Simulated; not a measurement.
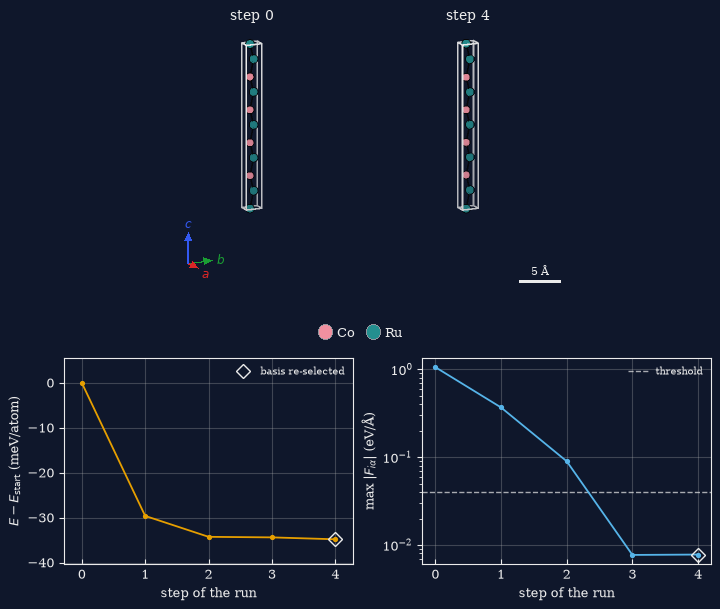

First and last geometry of a relaxation of a crystal of Co$_{2}$Ru$_{3}$ (a generated structure, set up in P-6m2) (coarse preliminary run), with the history of the run. A ball-and-stick model of the cell of the calculation, seen slightly off an axis.

These are results of DFT PBE, scalar-relativistic, plane waves, PAW, not measurements. Set-up: plane-wave cutoff 420 eV; k-point mesh 6 × 6 × 1; occupations gaussian; smearing width 0.1 eV; collinear spin; cell and atoms relaxed; force threshold 0.04 eV/Å; at most 70 steps.

Question: What do the curves and the structures tell?

Answer: It converged. The largest moves relative to the cell, 0.082 Å, are those of Co atoms. Largest moves by element: Co 0.082 Å, Ru 0.078 Å. The volume changes by +4.3 %, with a = b 2.613 → 2.665 Å (+2.0 %), c 20.643 → 20.700 Å (+0.3 %). Some distances before and after: Ru–Ru 2.557 → 2.642 Å, Ru–Ru 2.613 → 2.665 Å, Co–Co 2.613 → 2.665 Å, Co–Ru 2.557 → 2.583 Å. The space group stays P-6m2 (No. 187). Over 3 accepted moves (4 points after the start) the energy falls by 34.8 meV per atom. Largest force component: 1.1 eV/Å at the start, 0.0078 eV/Å at the end. Pressure: 14.08 GPa at the start and 0.04 GPa at the end. The SCF was repeated once at an unchanged geometry on a basis and grid sized afresh for the cell, which shifted the energy by 0.4 meV per atom at most.

```csv
step,"E − E(0), meV/atom","largest force component, eV/Å","pressure, GPa","volume, Å³/atom",note
0,0.00,1.0595,14.08,12.207,
1,-29.62,0.3683,-4.62,12.950,
2,-34.28,0.0898,-0.60,12.761,
3,-34.40,0.0077,0.01,12.735,
4,-34.83,0.0078,0.04,12.735,"same geometry, new basis"
```

Limits of the set-up: the k-point mesh may be coarse for a cell with partly filled bands.

Cost: the PBE cell relaxation behind this (10 atoms in its input) took 68 s of wall time on 4 threads of Intel Xeon at 2.5 GHz (Skylake/Cascade Lake), with a peak memory of 0.69 GiB. Command: `dft run input.yaml --threads 4 --pin off --max-ram 8192MiB --backend cpu --events-out ev --progress --plain --runs-dir out`. The host was shared, and the program was a development build.
